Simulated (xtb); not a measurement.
**GFN0-xTB run of C2H6SeSi2 (SMILES C#C[SiH2][Se][SiH3])**

Aim: the energy change on altering one bond length of C2H6SeSi2 at GFN0-xTB, from 2 runs. 

The results are computed with xtb 6.7.1.

10 further runs of the same task are left out: 10 set aside as unsound or not needed.

## Step 1: The system as given

The species is C2H6SeSi2 (11 atoms), meant as a singlet with charge 0. As SMILES, `C#C[SiH2][Se][SiH3]`. The shape comes from GFN2-xTB, which is rough for such elements, and wasn't checked as a minimum. This is one conformer, not always the lowest.

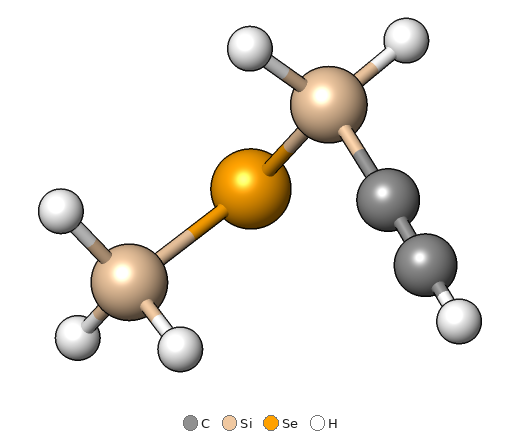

Viewed from a chosen angle; carbon grey, silicon light orange, selenium orange, hydrogen white.

## Step 2: Energy and forces at GFN0-xTB

File struc.xyz:

```xyz
11

C     -0.67130     1.82594     1.91142
C     -0.54805     0.66157     1.63550
Si    -0.38665    -1.10943     1.13217
Se    -0.92139    -1.30736    -1.10139
Si     0.69273    -0.03349    -2.07613
H     -0.78241     2.84100     2.16718
H      1.00427    -1.52814     1.30560
H     -1.36700    -1.94055     1.81805
H      1.99041    -0.61617    -1.74624
H      0.39866    -0.11575    -3.49719
H      0.59073     1.32239    -1.54897
```

Started as:

```
$ xtb struc.xyz --grad --gfn 0 > run.log
```

Log:

```text
* xtb version 6.7.1
[...]
          :  # basis functions                  50          :
[...]
          :  # electrons                        28          :
[...]
 Zeroth order Hamiltonian       ...        0 min,  0.001 sec ( 10.930%)
[...]
         ::                     SUMMARY                     ::
         :::::::::::::::::::::::::::::::::::::::::::::::::::::
         :: total energy             -14.473767233137 Eh    ::
         :: gradient norm              0.022279530908 Eh/a0 ::
         :: HOMO-LUMO gap              3.865101388499 eV    ::
         ::.................................................::
         :: H0 energy                -14.591377162746 Eh    ::
         :: repulsion energy           0.221381602019 Eh    ::
         :: electrostat energy        -0.100258564671 Eh    ::
         :: -> Gsolv                   0.000000000000 Eh    ::
         ::    -> Gsasa                0.000000000000 Eh    ::
         ::    -> Gshift               0.000000000000 Eh    ::
         :: dispersion energy         -0.003513107739 Eh    ::
         :: short-range corr.          0.000000000000 Eh    ::
         :: add. restraining           0.000000000000 Eh    ::
         :: total charge               0.000000000000 e     ::
         :::::::::::::::::::::::::::::::::::::::::::::::::::::
[...]
        14        2.0000           -0.4125084             -11.2249 (HOMO)
        15                         -0.2704685              -7.3598 (LUMO)
[...]
     #   Z          covCN         q      C6AA      α(0)
     1   6 C        1.910    -0.159    36.255     9.713
     2   6 C        1.862    -0.238    38.867    10.059
     3  14 Si       3.592     0.541   136.829    21.691
     4  34 Se       1.744    -0.419   241.775    27.169
     5  14 Si       3.635     0.504   137.636    21.718
     6   1 H        0.928     0.154     1.363     1.826
     7   1 H        0.918    -0.081     4.947     3.479
     8   1 H        0.920    -0.065     4.478     3.309
     9   1 H        0.919    -0.086     5.112     3.536
    10   1 H        0.921    -0.074     4.738     3.404
    11   1 H        0.920    -0.076     4.781     3.420
[...]
          | TOTAL ENERGY              -14.473767233137 Eh   |
          | GRADIENT NORM               0.022279530908 Eh/α |
          | HOMO-LUMO GAP               3.865101388499 eV   |
           -------------------------------------------------
[...]
```

Standard error:

```text
normal termination of xtb
```

Run time: 0.043 s. Hardware: 1 thread of Intel Xeon Platinum 8259CL at 2.50GHz (Skylake/Cascade Lake), shared host.

## Step 3: The distorted shape at the same level

File .CHRG:

```
0
```

File .UHF:

```
0
```

File coord:

```
$coord
     -1.210751307500      2.681893646891      3.313219019784  c
     -0.977842562640      0.481553239160      2.791805787477  c
     -0.672840766125     -2.865151727552      1.840649937169  si
     -1.683352914008     -3.239185219399     -2.380166745750  se
      1.366891818273     -0.831919801022     -4.222158388468  si
     -1.420718777207      4.600079046953      3.796535373418  h
      1.955617095139     -3.656398953194      2.168385138963  h
     -2.525433772402     -4.435740904251      3.136775291528  h
      3.819151615678     -1.933025419319     -3.598756637215  h
      0.811180056805     -0.987368672034     -6.907572595128  h
      1.116317913600      2.498954929944     -2.927129075262  h
$end
```

Started as:

```
$ xtb --grad --json --gfn 0 -- coord > xtb.out
```

Log:

```text
* xtb version 6.7.1
[...]
          :  # basis functions                  50          :
[...]
          :  # electrons                        28          :
[...]
 Zeroth order Hamiltonian       ...        0 min,  0.001 sec ( 10.419%)
[...]
         ::                     SUMMARY                     ::
         :::::::::::::::::::::::::::::::::::::::::::::::::::::
         :: total energy             -14.446475894939 Eh    ::
         :: gradient norm              0.055711127896 Eh/a0 ::
         :: HOMO-LUMO gap              3.736743968756 eV    ::
         ::.................................................::
         :: H0 energy                -14.552135842734 Eh    ::
         :: repulsion energy           0.210975062535 Eh    ::
         :: electrostat energy        -0.101388424363 Eh    ::
         :: -> Gsolv                   0.000000000000 Eh    ::
         ::    -> Gsasa                0.000000000000 Eh    ::
         ::    -> Gshift               0.000000000000 Eh    ::
         :: dispersion energy         -0.003926690376 Eh    ::
         :: short-range corr.          0.000000000000 Eh    ::
         :: add. restraining           0.000000000000 Eh    ::
         :: total charge              -0.000000000000 e     ::
         :::::::::::::::::::::::::::::::::::::::::::::::::::::
[...]
        14        2.0000           -0.4128896             -11.2353 (HOMO)
        15                         -0.2755668              -7.4986 (LUMO)
[...]
     #   Z          covCN         q      C6AA      α(0)
     1   6 c        1.910    -0.162    36.321     9.722
     2   6 c        1.862    -0.241    38.980    10.073
     3  14 si       3.592     0.541   136.839    21.692
     4  34 se       1.744    -0.425   241.976    27.180
     5  14 si       3.011     0.494   193.411    29.537
     6   1 h        0.928     0.153     1.368     1.829
     7   1 h        0.918    -0.082     4.983     3.491
     8   1 h        0.920    -0.065     4.491     3.314
     9   1 h        0.919    -0.091     5.247     3.582
    10   1 h        0.921    -0.078     4.863     3.449
    11   1 h        0.295    -0.044     9.174     5.495
[...]
          | TOTAL ENERGY              -14.446475894939 Eh   |
          | GRADIENT NORM               0.055711127896 Eh/α |
          | HOMO-LUMO GAP               3.736743968756 eV   |
           -------------------------------------------------
[...]
```

Standard error:

```text
normal termination of xtb
```

Wall time 0.043 s (1 thread of Intel Xeon Platinum 8259CL at 2.50GHz (Skylake/Cascade Lake), shared host).

## Step 4: Summary of results

At GFN0-xTB:

| quantity | value |
| --- | --- |
| first shape: total energy | -14.47377 Eh |
| first shape: dipole moment | 3.29 D |
| first shape: HOMO energy | -11.22 eV |
| first shape: LUMO energy | -7.36 eV |
| first shape: HOMO–LUMO gap | 3.87 eV |
| first shape: dispersion energy | -9.22 kJ/mol |
| first shape: largest force on an atom | 0.490 eV/Å |
| first shape: mean polarisability (D4 model) | 109.3 bohr³ |
| distorted shape: total energy | -14.44648 Eh |
| distorted shape: dipole moment | 2.32 D |
| distorted shape: HOMO energy | -11.24 eV |
| distorted shape: LUMO energy | -7.50 eV |
| distorted shape: HOMO–LUMO gap | 3.74 eV |
| distorted shape: dispersion energy | -10.31 kJ/mol |
| distorted shape: largest force on an atom | 2.189 eV/Å |
| distorted shape: mean polarisability (D4 model) | 119.4 bohr³ |
| energy change with the Si5–H11 bond stretched from 1.458 to 1.896 Å | 0.743 eV |

**Reading.** With the Si5–H11 bond stretched from 1.458 to 1.896 Å the energy rises by 0.74 eV (71.7 kJ/mol). The first shape isn't relaxed at this level, so the change isn't measured from a minimum. The largest force (first shape) is 0.49 eV/Å: the shape isn't a stationary point for this species at this level.
